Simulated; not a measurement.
# BN₂H₇: geometry relaxation (part 1 of 2)

System: BN₂H₇.
Method: RKS PBE0-D4/6-31G*.

The input holds or restrains some coordinates. It belongs to a series of runs on one base structure; here: pulled along the bonds that form and break, towards end B. Figures and captions count atoms from 1; the log counts them from 0 in places.

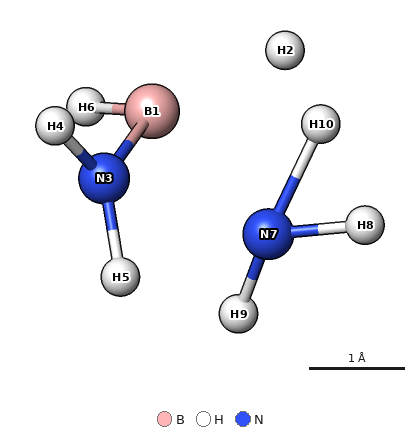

*The input geometry (ball-and-stick view, seen at a tilt; atoms are numbered from 1 in the order of the input).*

Bond lengths as drawn: B–H 1.19 Å, B–N 1.55 Å and H–N 1.06 to 1.30 Å.

### Results in brief

| quantity | value |
| --- | --- |
| outcome | converged under the restraints of the input |
| total energy | −3766.6263 eV |
| mean-field energy | −3766.5264 eV |
| largest force (length of the vector) at the end, held atoms and coordinates included | 2.001 eV/Å |
| hardware | 1 thread of Arm Neoverse V1, 24 GiB of memory available, shared host |
| wall time | 31 s |
| peak memory | 0.11 GiB |

### Input file
```yaml
crystal:
  periodic: [false, false, false]
  atoms:
    - { symbol: B, position_ang: [0.0, 0.0, 0.0] }
    - { symbol: H, position_ang: [0.0, 0.0, 1.54] }
    - { symbol: "N", position_ang: [1.3423, 0.0, -0.775] }
    - { symbol: H, position_ang: [1.8089, -0.9179, -1.0268] }
    - { symbol: H, position_ang: [1.7937, 0.9179, -1.0532] }
    - { symbol: H, position_ang: [-1.0305, 0.0, -0.595] }
    - { symbol: "N", position_ang: [0.0829, 1.7537, 0.5833] }
    - { symbol: H, position_ang: [0.4765, 1.9752, 1.5423] }
    - { symbol: H, position_ang: [-0.2631, 2.537, -0.0414] }
    - { symbol: H, position_ang: [0.0424, 0.8968, 1.5631] }
basis:
  gaussian: { orbitals: "6-31G*" }
hamiltonian:
  xc: pbe0
  dispersion: d4
relax:
  f_tol: 0.15
  max_steps: 25
  restrain:
    - { distance: [0, 6], at: 1.55, k: 30.0 }
    - { distance: [9, 1], at: 0.66, k: 30.0 }
    - { distance: [0, 1], at: 2.39, k: 30.0 }
    - { distance: [9, 6], at: 2.26, k: 30.0 }
output:
  orbitals: {}
```

Run as:
```bash
dft run input.yaml --threads 1 --pin off --max-ram 2048MiB --backend cpu --events-out ev --progress --plain --runs-dir out
```

### What the program printed
```
The last accepted step is kept in [file] (removed where the run ends without a failure and the disk answers)
Engine: dft, aarch64-unknown-linux-gnu
Functional definition: PBE0
  parameter a = 0.25
  parameter kappa = 0.804
  parameter beta = 0.06672455060314922
  exchange = (1 - a)*pbe_x(kappa = kappa, mu = beta*pi^2/3) + a*exact_x
  correlation = pbe_c(beta = beta)
729 factors; integrals over basis functions are off by at most 6.4e-4 eV
mean field evaluation 1: about -3752.9639 eV, gradient 6.3e1 eV
mean field evaluation 2: about -3738.5759 eV, gradient 9.8e1 eV
mean field evaluation 4: about -3760.8220 eV, gradient 4.6e0 eV
mean field evaluation 8: about -3760.8631 eV, gradient 3.4e-1 eV
mean field -3760.86342908 eV, -138.2091818139 hartree, gradient 6.6e-5 eV, S^2 0.000000; 0 other end points of the search recorded, 0 dependent functions left out
the calculation of the forces begins
reference -3760.86344710 eV, -138.2091824761 hartree; 13, 13 occupied and 46, 46 virtual orbitals, 729 factors
relax step   1: F+E_penalty+E_count = -3760.96648429 eV  Δ(F+E_penalty+E_count) = +0.000e0 eV  max|allowed force component| = 5.260e0 eV/Å  E_restraint = 26.79654310 eV  max|allowed force component, restraints' pulls added| = 2.794e1 eV/Å  Δτ_max = 0.0000 Å  (25 SCF iters, accepted)
  distance B 0 - N 6 = 1.8500 Å
  distance H 9 - H 1 = 0.8981 Å
  distance B 0 - H 1 = 1.5400 Å
  distance H 9 - N 6 = 1.3023 Å
these checks for a lower state are left out or cut short: starts, cluster_reference, orbital_swaps, neighbouring_geometries, increment
729 factors; integrals over basis functions are off by at most 5.4e-4 eV
mean field evaluation 16: about -3761.2249 eV, gradient 1.5e1 eV
mean field -3762.49895559 eV, -138.2692863047 hartree, gradient 1.6e-5 eV, S^2 0.000000; 0 other end points of the search recorded, 0 dependent functions left out
[... from here on the field's lines of each further geometry are left out, up to the last ...]
relax step   2: F+E_penalty+E_count = -3762.60070705 eV  Δ(F+E_penalty+E_count) = -1.634e0 eV  max|allowed force component| = 5.923e0 eV/Å  E_restraint = 11.67573355 eV  max|allowed force component, restraints' pulls added| = 1.723e1 eV/Å  Δτ_max = 0.1948 Å  (33 SCF iters, accepted)
relax step   3: F+E_penalty+E_count = -3763.97355478 eV  Δ(F+E_penalty+E_count) = -1.373e0 eV  max|allowed force component| = 4.696e0 eV/Å  E_restraint = 3.12656310 eV  max|allowed force component, restraints' pulls added| = 8.831e0 eV/Å  Δτ_max = 0.1947 Å  (29 SCF iters, accepted)
relax step   4: F+E_penalty+E_count = -3765.31456748 eV  Δ(F+E_penalty+E_count) = -1.341e0 eV  max|allowed force component| = 3.240e0 eV/Å  E_restraint = 0.13705502 eV  max|allowed force component, restraints' pulls added| = 2.888e0 eV/Å  Δτ_max = 0.1919 Å  (27 SCF iters, accepted)
relax step   5: F+E_penalty+E_count = -3765.87923047 eV  Δ(F+E_penalty+E_count) = -5.647e-1 eV  max|allowed force component| = 1.757e0 eV/Å  E_restraint = 0.07307051 eV  max|allowed force component, restraints' pulls added| = 1.373e0 eV/Å  Δτ_max = 0.1966 Å  (27 SCF iters, accepted)
relax step   6: F+E_penalty+E_count = -3766.12372695 eV  Δ(F+E_penalty+E_count) = -2.445e-1 eV  max|allowed force component| = 1.228e0 eV/Å  E_restraint = 0.09344506 eV  max|allowed force component, restraints' pulls added| = 1.222e0 eV/Å  Δτ_max = 0.1909 Å  (26 SCF iters, accepted)
relax step   7: F+E_penalty+E_count = -3766.27892512 eV  Δ(F+E_penalty+E_count) = -1.552e-1 eV  max|allowed force component| = 1.268e0 eV/Å  E_restraint = 0.09419047 eV  max|allowed force component, restraints' pulls added| = 1.152e0 eV/Å  Δτ_max = 0.1950 Å  (26 SCF iters, accepted)
relax step   8: F+E_penalty+E_count = -3766.50547022 eV  Δ(F+E_penalty+E_count) = -2.265e-1 eV  max|allowed force component| = 1.881e0 eV/Å  E_restraint = 0.08669956 eV  max|allowed force component, restraints' pulls added| = 5.410e-1 eV/Å  Δτ_max = 0.1997 Å  (26 SCF iters, accepted)
relax step   9: F+E_penalty+E_count = -3766.59965360 eV  Δ(F+E_penalty+E_count) = -9.418e-2 eV  max|allowed force component| = 2.052e0 eV/Å  E_restraint = 0.10490882 eV  max|allowed force component, restraints' pulls added| = 2.556e-1 eV/Å  Δτ_max = 0.2000 Å  (26 SCF iters, accepted)
relax step  10: F+E_penalty+E_count = -3766.61516616 eV  Δ(F+E_penalty+E_count) = -1.551e-2 eV  max|allowed force component| = 2.025e0 eV/Å  E_restraint = 0.11139730 eV  max|allowed force component, restraints' pulls added| = 1.877e-1 eV/Å  Δτ_max = 0.1209 Å  (24 SCF iters, accepted)
relax step  11: F+E_penalty+E_count = -3766.62750169 eV  Δ(F+E_penalty+E_count) = -1.234e-2 eV  max|allowed force component| = 1.942e0 eV/Å  E_restraint = 0.11527918 eV  max|allowed force component, restraints' pulls added| = 1.386e-1 eV/Å  Δτ_max = 0.1018 Å  (26 SCF iters, accepted)
relax step  12: F+E_penalty+E_count = -3766.62398573 eV  Δ(F+E_penalty+E_count) = +3.516e-3 eV  max|allowed force component| = 1.914e0 eV/Å  E_restraint = 0.17283340 eV  max|allowed force component, restraints' pulls added| = 1.795e0 eV/Å  Δτ_max = 0.1652 Å  (27 SCF iters, rejected (line search))
relax step  13: F+E_penalty+E_count = -3766.64005088 eV  Δ(F+E_penalty+E_count) = -1.255e-2 eV  max|allowed force component| = 2.073e0 eV/Å  E_restraint = 0.13022437 eV  max|allowed force component, restraints' pulls added| = 7.070e-1 eV/Å  Δτ_max = 0.0818 Å  (24 SCF iters, rejected (line search))
relax step  14: F+E_penalty+E_count = -3766.63412389 eV  Δ(F+E_penalty+E_count) = -6.622e-3 eV  max|allowed force component| = 2.001e0 eV/Å  E_restraint = 0.11801026 eV  max|allowed force component, restraints' pulls added| = 2.450e-1 eV/Å  Δτ_max = 0.0401 Å  (22 SCF iters, accepted)
the calculation of the forces begins
reference -3766.52635431 eV, -138.4172904776 hartree; 13, 13 occupied and 46, 46 virtual orbitals, 729 factors
relax step  15: F+E_penalty+E_count = -3766.62624335 eV  Δ(F+E_penalty+E_count) = +7.881e-3 eV  max|allowed force component| = 1.924e0 eV/Å  E_restraint = 0.10563234 eV  max|allowed force component, restraints' pulls added| = 6.929e-2 eV/Å  Δτ_max = 0.0699 Å  (23 SCF iters, accepted)
```

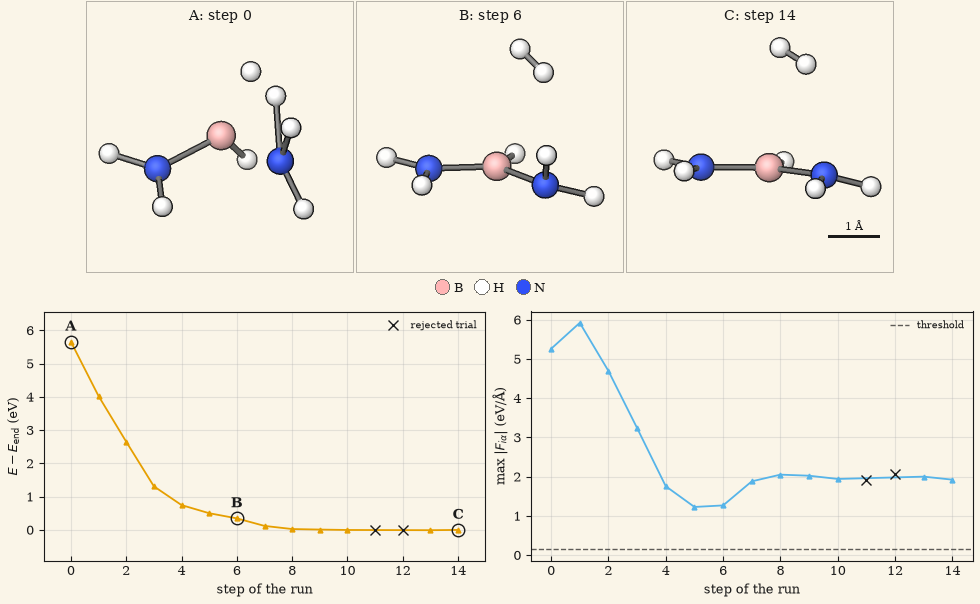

*Frames of the restrained relaxation (ball-and-stick view, seen at a tilt) above the curves, on which the letters mark them (the first geometry is step 0 here and step 1 in the log).*

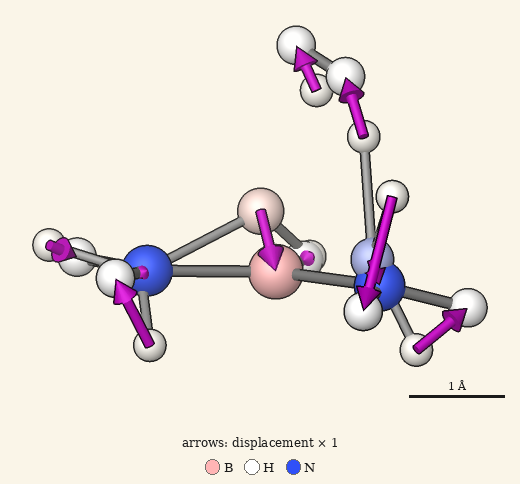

*Start (faint) and end (solid) with the displacements as pink arrows, at true length (ball-and-stick view, seen at a tilt). The two geometries are laid on each other by the best rigid fit.*

After 14 geometry steps the energy has fallen by 5.660 eV. Largest force component: 5.3 eV/Å at the start, 1.9 eV/Å at the end. The line search rejected the trial steps at points 11, 12 (counted from 0) and went back. H8 moves most after the best rigid fit: 1.25 Å. Largest moves by element: H 1.25 Å, B 0.73 Å, N 0.29 Å. Among the contacts that change: N7–H10 1.302 → 2.270 Å, B1–N7 1.850 → 1.484 Å, H2–H10 0.898 → 0.710 Å, B1–N3 1.550 → 1.406 Å. Among the angles that change: H4–N3–H5 120.0° → 113.5°, B1–N3–H5 120.0° → 124.5°. (Atoms are counted from 1 in the order of the input.)

```
  distance B 0 - N 6 = 1.4842 Å
  distance H 9 - H 1 = 0.7095 Å
  distance B 0 - H 1 = 2.4030 Å
  distance H 9 - N 6 = 2.2695 Å
729 factors; integrals over basis functions are off by at most 9.6e-4 eV
mean field -3766.52633514 eV, -138.4172897733 hartree, gradient 4.0e-5 eV, S^2 0.000000; 1 other end points of the search recorded, 0 dependent functions left out
the calculation of the forces begins
reference -3766.52635431 eV, -138.4172904776 hartree; 13, 13 occupied and 46, 46 virtual orbitals, 729 factors
Total energy: -3766.62626251 eV, -138.4209620364 hartree
Atom 0 at     0.122543     0.631945    -0.331715 Å, force    -0.099321     1.924142     0.538355 eV/Å
Atom 1 at     0.061893    -0.402642     1.836354 Å, force     0.236124    -1.624107     0.255787 eV/Å
Atom 2 at     1.357365     0.046023    -0.660414 Å, force     0.017956    -0.014072    -0.047046 eV/Å
Atom 3 at     1.418685    -0.867346    -1.079205 Å, force    -0.011886     0.017387     0.016961 eV/Å
Atom 4 at     2.255950     0.457861    -0.461370 Å, force    -0.008544     0.010229     0.013450 eV/Å
Atom 5 at    -0.893017     0.049189    -0.597888 Å, force     0.011308     0.041932     0.010676 eV/Å
Atom 6 at     0.025753     1.950833     0.342079 Å, force     0.070082    -1.582066    -1.107267 eV/Å
Atom 7 at     0.819401     2.565080     0.443246 Å, force    -0.001585     0.004927    -0.012572 eV/Å
Atom 8 at    -0.856829     2.437363     0.354986 Å, force     0.049665    -0.009846    -0.002704 eV/Å
Atom 9 at    -0.058643     0.294395     1.891228 Å, force    -0.263798     1.231473     0.334359 eV/Å
Dipole moment:     0.287992     0.144116    -0.093605 e Å
```

### Trajectory as extended XYZ (Å, eV, eV/Å), 15 frames, from step=1 to step=15
```
10
Properties=species:S:1:pos:R:3:forces:R:3 step=1 energy=-3760.96648
B     0.0000    0.0000    0.0000    4.3430   5.2605  -0.5768
H     0.0000    0.0000    1.5400    0.1440  -2.3549   0.0987
N     1.3423    0.0000   -0.7750   -1.2560  -1.6540   0.8677
H     1.8089   -0.9179   -1.0268   -0.6509   2.0225   0.0113
H     1.7937    0.9179   -1.0532   -0.7161  -2.0027   1.0011
H    -1.0305    0.0000   -0.5950   -0.5933  -1.0341   0.9031
N     0.0829    1.7537    0.5833    0.1092   0.7121  -1.2315
H     0.4765    1.9752    1.5423    0.6081   1.8554  -2.0938
H    -0.2631    2.5370   -0.0414    0.2817  -0.9034   1.9007
H     0.0424    0.8968    1.5631   -2.2696  -1.9013  -0.8804
10
Properties=species:S:1:pos:R:3:forces:R:3 step=2 energy=-3762.60071
B     0.0310    0.1260   -0.1268    3.1845   5.9227  -0.9209
H     0.0028   -0.0163    1.7223    0.1393  -1.5665   0.7335
N     1.3481   -0.0064   -0.7826   -1.3900  -1.1009   0.8257
H     1.8038   -0.9058   -1.0283   -0.4961   1.2264  -0.2789
H     1.7936    0.8987   -1.0454   -0.2066  -1.3688   0.9782
H    -1.0444   -0.0110   -0.5952   -0.4749  -1.4012   0.7345
N     0.1056    1.7874    0.4698    1.0861  -1.5630   0.9488
H     0.4735    1.9894    1.4890   -0.6742   0.5685  -3.4598
H    -0.2716    2.5557   -0.0465   -0.3072   0.5727   0.1121
H     0.0108    0.7450    1.6810   -0.8610  -1.2900   0.3269
10
Properties=species:S:1:pos:R:3:forces:R:3 step=3 energy=-3763.97356
B     0.0610    0.2764   -0.2468    0.6536   4.6959  -0.2138
H    -0.0033   -0.0531    1.8581    0.0569  -3.8194   0.8181
N     1.3408   -0.0106   -0.7783   -0.0967  -0.3591   0.0868
H     1.7938   -0.8983   -1.0321   -0.5912   0.8205  -0.2644
H     1.7954    0.8846   -1.0326    0.1957  -1.1700   0.8390
H    -1.0486   -0.0340   -0.5851    0.2143  -1.0275   0.5605
N     0.1457    1.8145    0.3591    2.0199  -2.9162   2.5302
H     0.4522    1.9852    1.4294   -0.8687   0.0222  -4.1088
H    -0.2821    2.5767   -0.0632   -1.2356   1.5288  -0.6112
H    -0.0018    0.6212    1.8289   -0.3483   2.2248   0.3635
```
